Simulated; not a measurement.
# Ba on Cu(111): the work function

The potential energy of an electron, averaged over planes parallel to the surface, for a clean slab of Cu(111) and one with Ba on its upper face (PBE). Zero is each slab's Fermi level.

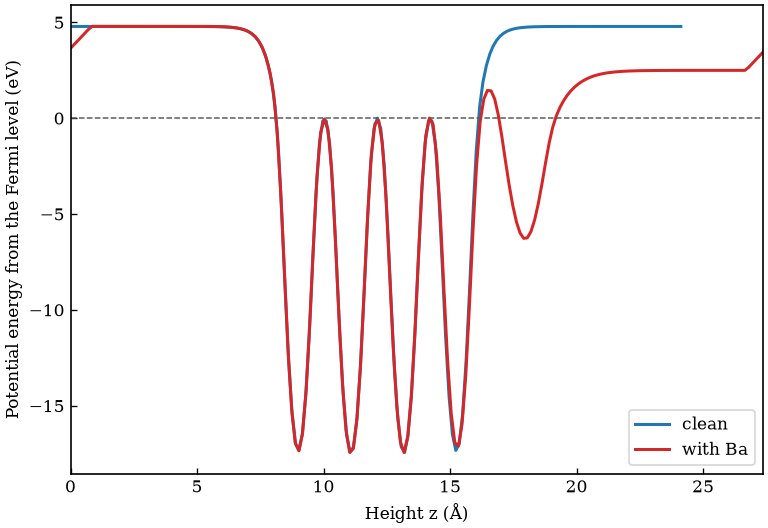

There is one Ba atom to 22.6 Å² of surface. Ba lowers the work function of the covered face from 4.79 to 2.49 eV; the bare lower face of the same slab stays at 4.79 eV. A drop means that the layer carries a dipole with its positive end outwards, of 0.29 e Å for each adsorbate. The slopes at the cell's edges are the counter-step of the dipole correction.

Unless a measurement is named, the values are calculated.

What the underlying runs cost (PBE, cutoff 420 eV), all on 4 threads of AMD EPYC 9R14 (Zen 4), shared host:

| run | formula | atoms | k-mesh | wall time |
| --- | --- | --- | --- | --- |
| relaxation of atoms | Cu | 4 | 12×12×1 | 7.2 s |
| relaxation of atoms and DOS | BaCu16 | 17 | 6×6×1 | 1.8 min |
